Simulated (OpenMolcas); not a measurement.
# AlClF (SMILES [F][Al][Cl]): levels of theory compared

Aim: a comparison of 3 runs (UB3LYP/STO-3G, USVWN5/STO-3G, ROMP2/STO-3G) of AlClF. 

The results are computed with OpenMolcas 26.06.

## (1) The system as given

AlClF: 3 atoms, total charge 0, spin state doublet. SMILES: `[F][Al][Cl]`. Geometry: a GFN2-xTB relaxation, a rough one for these elements and not checked as a minimum.

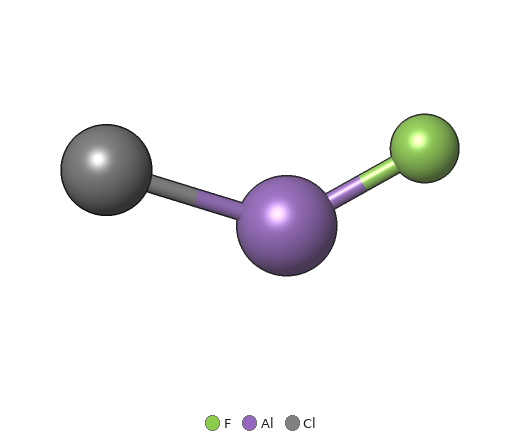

Viewed from a chosen angle; fluorine green, aluminium purple, chlorine grey.

## (2) The energy at UB3LYP/STO-3G (run 1)

The input, coord.xyz:

```xyz
3

F     -1.102140     1.122520    -0.489250
Al    -0.334980    -0.328550    -0.216760
Cl     1.437120    -0.793970     0.706020
```

The input, mol.input:

```
&GATEWAY
  BasLib = $CurrDir
  Coord = coord.xyz
  Basis = STO-3G
  Group = NoSym

&SEWARD
  GridInput
  Grid=UltraFine
  End of Grid

&SCF
  UHF
  Spin = 2
  KSDFT = B3LYP
  Thresholds = 1e-10 1e-07 1e-07 1e-05
  PrOrbitals = 1 1
```

The basis set STO-3G is read from a file made from the Basis Set Exchange's data (not shown).

Started as:

```console
$ export MOLCAS_MEM=1860
$ pymolcas mol.input > mol.log
```

What it wrote:

```text
--- Start Module: gateway ---
[...]
--- Stop Module: gateway /rc=_RC_ALL_IS_WELL_ ---
--- Start Module: seward ---
[...]
      Basis functions           23
--- Stop Module: seward /rc=_RC_ALL_IS_WELL_ ---
--- Start Module: scf ---
[...]
       Convergence after  13 Iterations
[...]
::    Total KS-DFT energy                            -793.1266834692
[...]
      Total spin, S                                     0.5011807718
[...]
      Total electronic charge=   39.000000
      Total            charge=   -0.000000
[...]
      Dipole Moment (debye):
      Origin of the operator (angstrom)=    0.2505   -0.1890    0.1179
                   X= -2.4535E+00               Y=  1.0280E-01               Z= -1.3326E+00           Total=  2.7939E+00
      Quadrupole Moment (debye*angstrom):
[...]
--- Stop Module: scf /rc=_RC_ALL_IS_WELL_ ---
[...]
```

Wall time 5.1 s (1 thread of Arm Neoverse V1, shared host); peak memory 0.37 GiB.

## (3) The energy at USVWN5/STO-3G (run 2)

coord.xyz is that of step 2.

The input, mol.inp:

```
>>> EXPORT MOLCAS_PRINT=2

&GATEWAY
 BASLIB = $CurrDir
 COORD = coord.xyz
 BASIS = STO-3G
 GROUP = NoSym

&SEWARD
 GRIDINPUT
 Grid=UltraFine
 End of Grid

&SCF
 UHF
 SPIN = 2
 KSDFT = SVWN5
 THRESHOLDS = 1e-10 1e-07 1e-07 1e-05
 PRORBITALS = 1 1
```

The basis set STO-3G is read from a file made from the Basis Set Exchange's data (not shown).

Started as:

```console
$ export MOLCAS_MEM=1860
$ pymolcas mol.inp > mol.log
```

What it wrote:

```text
--- Start Module: gateway ---
[...]
--- Stop Module: gateway /rc=_RC_ALL_IS_WELL_ ---
--- Start Module: seward ---
[...]
      Basis functions           23
--- Stop Module: seward /rc=_RC_ALL_IS_WELL_ ---
--- Start Module: scf ---
[...]
       Convergence after  13 Iterations
[...]
::    Total KS-DFT energy                            -789.8871282511
[...]
      Total spin, S                                     0.5006196807
[...]
      Total electronic charge=   39.000000
      Total            charge=   -0.000000
[...]
      Dipole Moment (debye):
      Origin of the operator (angstrom)=    0.2505   -0.1890    0.1179
                   X= -2.4101E+00               Y=  3.0689E-01               Z= -1.2881E+00           Total=  2.7499E+00
      Quadrupole Moment (debye*angstrom):
[...]
--- Stop Module: scf /rc=_RC_ALL_IS_WELL_ ---
[...]
```

It took 3.9 s on 1 thread of Arm Neoverse V1, shared host; peak memory 0.37 GiB.

## (4) A single-point energy at ROMP2/STO-3G (run 3)

coord.xyz is that of step 3.

The input, mol.input:

```
&GATEWAY
 BasLib=$CurrDir
 Coord=coord.xyz
 Basis=STO-3G
 Group=NoSym

&SEWARD

&SCF
 UHF
 Spin=2
 Thresholds=1e-10 1e-07 1e-07 1e-05
 PrOrbitals=1 1

&RASSCF
 FileOrb=$Project.UnaOrb
 Spin=2
 Nactel=1 0 0
 Inactive=19
 Ras2=1
 OutOrbitals=Canonical
 OrbListing=Nothing

&CASPT2
 IPEA=0.0
 Frozen=11
```

The basis set STO-3G is read from a file made from the Basis Set Exchange's data (not shown).

Started as:

```console
$ export MOLCAS_MEM=1860
$ pymolcas mol.input > mol.log
```

What it wrote:

```text
--- Start Module: gateway ---
[...]
--- Stop Module: gateway /rc=_RC_ALL_IS_WELL_ ---
[...]
      Basis functions           23
[...]
       Convergence after  14 Iterations
[...]
::    Total SCF energy                               -791.7013717043
[...]
      Total spin, S                                     0.5038622754
[...]
--- Start Module: rasscf ---
[...]
      Number of active orbitals                  1
[...]
      Spin quantum number                      0.5
[...]
      Active orbitals                            1
[...]
      Number of CSFs                             1
[...]
      Number of root(s) required                 1
[...]
      Convergence after  9 iterations
[...]
      printout of CI-coefficients larger than  0.05 for root  1
      energy=    -791.699683
      conf/sym  1     Coeff  Weight
             1  u   1.00000 1.00000
      Natural orbitals and occupation numbers for root  1
      sym 1:   1.000000
      ************************************************************************************************************************
      *                                                    Final results                                                     *
[...]
::    RASSCF root number  1 Total energy:   -791.69968287
[...]
      Total electronic charge=   39.000000
      Total            charge=   -0.000000
[...]
      Dipole Moment (debye):
      Origin of the operator (angstrom)=    0.2505   -0.1890    0.1179
                   X= -2.5182E+00               Y= -4.8891E-01               Z= -1.4282E+00           Total=  2.9360E+00
      Quadrupole Moment (debye*angstrom):
[...]
--- Stop Module: rasscf /rc=_RC_ALL_IS_WELL_ ---
--- Start Module: caspt2 ---
[...]
      E2 (Variational):          -0.0403515019
      Total energy:            -791.7400343745
[...]
      Reference weight:           0.97551
[...]
::    CASPT2 Root  1     Total energy:   -791.74003437
[...]
```

Wall time 2.6 s (1 thread of Arm Neoverse V1, shared host); peak memory 0.37 GiB.

## (5) All runs side by side

| run | level | integration grid | frozen core orbitals | energy (Eh) | dipole moment (D) | HOMO energy (eV) | LUMO energy (eV) | wall time |
| --- | --- | --- | --- | --- | --- | --- | --- | --- |
| 1 | UB3LYP/STO-3G | UltraFine | – | -793.126683 | 2.79 | -1.84 | 1.41 | 5.1 s |
| 2 | USVWN5/STO-3G | UltraFine | – | -789.887128 | 2.75 | -0.67 | 0.52 | 3.9 s |
| 3 | ROMP2/STO-3G | – | 11 | -791.740034 | – | – | – | 2.6 s |

## (6) Results

| quantity | value |
| --- | --- |
| run 3: total energy | -791.74003 Eh |

**Reading.** Totals of different functionals can't be ranked against each other. In runs 1, 2, 3 the basis is minimal, so dipoles, gaps and forces are rough. All runs together took 12 s, the longest 5.1 s.
